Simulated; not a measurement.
H6C2O: several calculations on one system

**1. Relaxation**

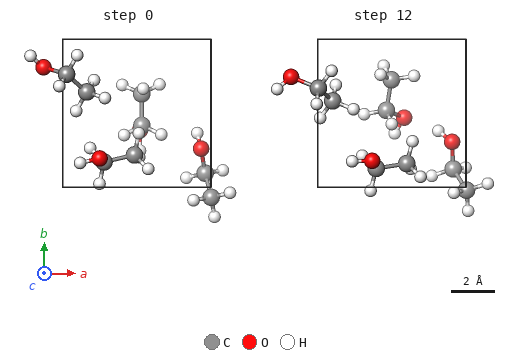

The structure of an amorphous cell of composition H6C2O before (left) and after (right) a relaxation, at one scale.

Style: ball-and-stick. Shown: the cell of the calculation, along the c axis.

The cell holds 4 CH3CH2OH. The run prepares the start of a later molecular dynamics calculation, from a guessed geometry.

Method: DFT PBE-D3(BJ), scalar-relativistic, plane waves, PAW. Settings: plane-wave cutoff 420 eV; k-point mesh 1 × 1 × 1; occupations fermi dirac; smearing width 0.02 eV; no spin polarisation; atoms relaxed in a fixed cell; force threshold 0.3 eV/Å; at most 15 steps.

> What changed between the two?

Over 12 geometry steps the energy falls by 51.1 meV per atom. Largest force component: 0.95 eV/Å at the start, 0.23 eV/Å at the end. The forces were under the threshold at step 4 (counted from 0), but the run went on from there. The largest move is that of an H atom, 1.72 Å along [−1 −3 1]. Largest moves by element: H 1.72 Å, C 0.92 Å, O 0.86 Å. The cell doesn't change. Near-neighbour distances that change, for instance: C–O 1.427 → 1.446 Å, H–O 0.971 → 0.988 Å, C–H 1.099 → 1.113 Å, C–C 1.512 → 1.523 Å. Among the angles between lasting bonds that change: C–C–O 107.1° → 112.8°, O–C–H 110.9° → 107.9°, C–C–O 107.1° → 110.2°. The run took 41 s on 1 thread of Arm Neoverse V1 (shared host), peak memory 0.39 GiB.

Limits of the set-up: the periodic images lie only 7.0 Å apart, so the values are limited by the cell's size.

**2. Dynamics**

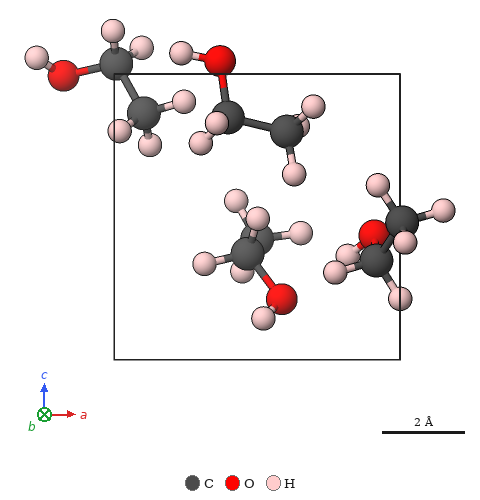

Starting frame of a dynamics run of a periodic cell with 4 CH3CH2OH at 0.876 g/cm³. A ball-and-stick model of the simulation cell, seen along the b axis.

The calculation used DFT PBE-D3(BJ), scalar-relativistic, plane waves, PAW.

Input file:
```yaml
crystal:
  lattice:
    - [7.041925, 0.0, 0.0]
    - [0.0, 7.041925, 0.0]
    - [0.0, 0.0, 7.041925]
  atoms:
    - { symbol: C, position: [0.49615795, 0.72569585, 0.4185376] }
    - { symbol: C, position: [0.4627658, 0.51954154, 0.36745836] }
    - { symbol: O, position: [0.58231351, 0.4697749, 0.20818586] }
    - { symbol: H, position: [0.51814467, 0.36460105, 0.14102327] }
    - { symbol: H, position: [0.49843858, 0.42708569, 0.48945553] }
    - { symbol: H, position: [0.31220164, 0.49370884, 0.33183566] }
    - { symbol: H, position: [0.42300432, 0.76081576, 0.55204236] }
    - { symbol: H, position: [0.64892386, 0.75194134, 0.4394442] }
    - { symbol: H, position: [0.44425297, 0.82093224, 0.30592251] }
    - { symbol: C, position: [0.10001166, 0.58310215, 0.85850868] }
    - { symbol: C, position: [0.00347616, 0.66923253, 1.03186257] }
    - { symbol: O, position: [-0.18096669, 0.74544693, 0.98990832] }
    - { symbol: H, position: [-0.27487104, 0.66317692, 1.05261931] }
    - { symbol: H, position: [-0.00813954, 0.56237188, 1.14646729] }
    - { symbol: H, position: [0.09240917, 0.78619231, 1.08761716] }
    - { symbol: H, position: [0.24040091, 0.52711444, 0.89891388] }
    - { symbol: H, position: [0.01534839, 0.46786134, 0.79633921] }
    - { symbol: H, position: [0.12140306, 0.69114233, 0.74773458] }
    - { symbol: C, position: [1.00347397, -0.01943069, 0.4770887] }
    - { symbol: C, position: [0.91331741, 0.12437595, 0.34362992] }
    - { symbol: O, position: [0.90619466, 0.30688976, 0.43185077] }
    - { symbol: H, position: [0.81288154, 0.38084498, 0.35984144] }
    - { symbol: H, position: [0.99673029, 0.13239016, 0.20962793] }
    - { symbol: H, position: [0.76948993, 0.07735242, 0.30180596] }
    - { symbol: H, position: [1.01398564, -0.15833136, 0.40662982] }
    - { symbol: H, position: [1.14728284, 0.02504593, 0.51830772] }
    - { symbol: H, position: [0.91865604, -0.03725833, 0.60677781] }
    - { symbol: C, position: [0.59994713, 0.16035791, 0.79453757] }
    - { symbol: C, position: [0.3937978, 0.12722885, 0.84425036] }
    - { symbol: O, position: [0.36654987, 0.17843912, 1.04129632] }
    - { symbol: H, position: [0.23117946, 0.17549792, 1.06872512] }
    - { symbol: H, position: [0.29943917, 0.21362587, 0.75391776] }
    - { symbol: H, position: [0.35558806, -0.02354547, 0.82411481] }
    - { symbol: H, position: [0.62574491, 0.12473996, 0.64524255] }
    - { symbol: H, position: [0.63875905, 0.31032893, 0.81335138] }
    - { symbol: H, position: [0.69289766, 0.07071277, 0.88194392] }
basis:
  ecutwfc: 420.0
kpoints:
  mp_grid: { grid: [1, 1, 1] }
hamiltonian:
  xc: pbe
  dispersion: d3bj
scf:
  occupations: { method: fermi_dirac, width: 0.02 }
  lower_state_search: "off"
md:
  timestep: 0.75
  n_steps: 290
  ensemble: nvt_langevin
  temperature: 1000.0
  initial_velocities: maxwell_boltzmann
  seed: 146945
  friction: 0.02
```

Run as
```bash
dft run input.yaml --threads 1 --pin off --max-ram 3072MiB --backend cpu --events-out ev --progress --plain --runs-dir out
```

Predict how the run goes.

The mean temperature in the second half is 930 K (standard deviation 111 K). The potential energy in the second half lies on average 102 meV per atom above the first frame. Root-mean-square distances from the starting positions over the second half, with the common drift of all atoms taken out: H 1.24 Å, O 0.80 Å, C 0.61 Å. The heavy atoms stay within a fraction of a molecule's size of their starting places; so short a run doesn't tell a liquid from a solid.

Along the run (each row but the first and the last is the mean over the interval that it begins):

```
time (fs)  potential energy (meV/atom)  T (K)
      0.0                          0.0    972
     21.8                         70.1    700
     43.5                         86.6    726
     65.2                        104.9    751
     87.0                         99.6    846
    108.8                         91.6    855
    130.5                        100.4    911
    152.2                        109.6    935
    174.0                        103.0   1026
    195.8                        107.9    921
    217.5                        101.2    909
```

The paths of the atoms:

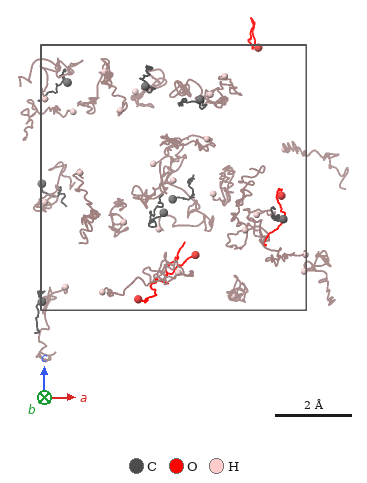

Limits of the set-up: the periodic images lie only 7.0 Å apart, so the values are limited by the cell's size.

The run took 9.9 min on 1 thread of Arm Neoverse V1 (shared host), peak memory 0.43 GiB.

**3. Dynamics**

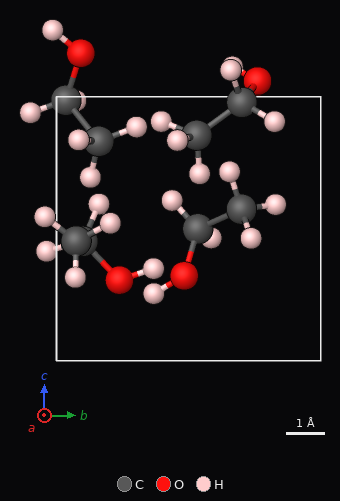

Starting frame of a dynamics run of a periodic cell with 4 CH3CH2OH at 0.876 g/cm³. It starts from the last geometry of an earlier run, with fresh velocities. Style: ball-and-stick. Shown: the simulation cell, along the a axis.

All numbers below come from DFT PBE-D3(BJ), scalar-relativistic, plane waves, PAW.

The input:
```yaml
crystal:
  lattice:
    - [7.041925, 0.0, 0.0]
    - [0.0, 7.041925, 0.0]
    - [0.0, 0.0, 7.041925]
  atoms:
    - { symbol: C, position: [0.59040247, 0.69591936, 0.56973126] }
    - { symbol: C, position: [0.47574063, 0.53056814, 0.49571033] }
    - { symbol: O, position: [0.55989784, 0.47920391, 0.31773057] }
    - { symbol: H, position: [0.51876088, 0.36414674, 0.25047266] }
    - { symbol: H, position: [0.46296733, 0.43331883, 0.60268749] }
    - { symbol: H, position: [0.33657886, 0.58113158, 0.46089626] }
    - { symbol: H, position: [0.62830636, 0.65070912, 0.71135] }
    - { symbol: H, position: [0.71259916, 0.7319827, 0.45976175] }
    - { symbol: H, position: [0.51855327, 0.8250004, 0.58723952] }
    - { symbol: C, position: [0.00720367, 0.52679055, 0.84935745] }
    - { symbol: C, position: [-0.00650347, 0.69710094, 0.97379721] }
    - { symbol: O, position: [-0.18356294, 0.75652698, 1.05474021] }
    - { symbol: H, position: [-0.25890304, 0.66185927, 1.1080859] }
    - { symbol: H, position: [0.1022604, 0.6552966, 1.09572622] }
    - { symbol: H, position: [0.07044731, 0.82119381, 0.90108647] }
    - { symbol: H, position: [0.15349704, 0.45342929, 0.82978639] }
    - { symbol: H, position: [-0.06127921, 0.3922558, 0.9014119] }
    - { symbol: H, position: [-0.04222442, 0.53745897, 0.7036686] }
    - { symbol: C, position: [1.11216235, 0.07039414, 0.44927419] }
    - { symbol: C, position: [0.88869701, 0.09572597, 0.44810337] }
    - { symbol: O, position: [0.85739549, 0.23395828, 0.30134623] }
    - { symbol: H, position: [0.87542015, 0.36340619, 0.3450137] }
    - { symbol: H, position: [0.79229747, -0.04136976, 0.41070211] }
    - { symbol: H, position: [0.80283634, 0.15659944, 0.58931891] }
    - { symbol: H, position: [1.14370244, -0.04825563, 0.54091179] }
    - { symbol: H, position: [1.15902446, 0.0672513, 0.31164575] }
    - { symbol: H, position: [1.165565, 0.19964822, 0.51662172] }
    - { symbol: C, position: [0.5362578, 0.15567125, 0.82675774] }
    - { symbol: C, position: [0.41480956, 0.03184377, 0.9818205] }
    - { symbol: O, position: [0.49538363, 0.08785227, 1.15983554] }
    - { symbol: H, position: [0.53045233, -0.01854152, 1.24737365] }
    - { symbol: H, position: [0.26634808, 0.06941487, 0.98023962] }
    - { symbol: H, position: [0.43542208, -0.10274053, 0.93470784] }
    - { symbol: H, position: [0.47225116, 0.1242894, 0.69022295] }
    - { symbol: H, position: [0.53740292, 0.29873073, 0.88070062] }
    - { symbol: H, position: [0.67839946, 0.07967415, 0.83194908] }
basis:
  ecutwfc: 420.0
kpoints:
  mp_grid: { grid: [1, 1, 1] }
hamiltonian:
  xc: pbe
  dispersion: d3bj
scf:
  occupations: { method: fermi_dirac, width: 0.02 }
  lower_state_search: "off"
md:
  timestep: 0.75
  n_steps: 360
  ensemble: nvt_langevin
  temperature: 1000.0
  initial_velocities: maxwell_boltzmann
  seed: 486196
  friction: 0.02
```

Command:
```bash
dft run input.yaml --threads 1 --pin off --max-ram 3072MiB --backend cpu --events-out ev --progress --plain --runs-dir out
```

Question: What does the trajectory do?

Answer: The mean temperature in the second half is 1033 K (standard deviation 112 K). The potential energy in the second half lies on average 12.8 meV per atom above the first frame. Root-mean-square distances from the starting positions over the second half, with the common drift of all atoms taken out: H 1.33 Å, O 1.11 Å, C 0.92 Å. The molecules turn and drift from their places.

Along the run (each row but the first and the last is the mean over the interval that it begins):

```tsv
time (fs)	potential energy (meV/atom)	T (K)
0.0	0.0	972
45.0	8.0	977
90.0	20.5	1030
135.0	9.4	964
180.0	3.5	1060
225.0	25.5	1072
270.0	8.5	1149
```

The paths of the atoms:

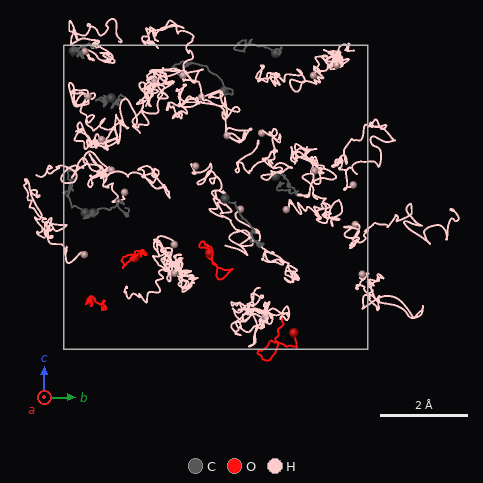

Limits of the set-up: the periodic images lie only 7.0 Å apart, so the values are limited by the cell's size.

The run took 13 min on 1 thread of Arm Neoverse V1, on a shared host, peak memory 0.43 GiB.
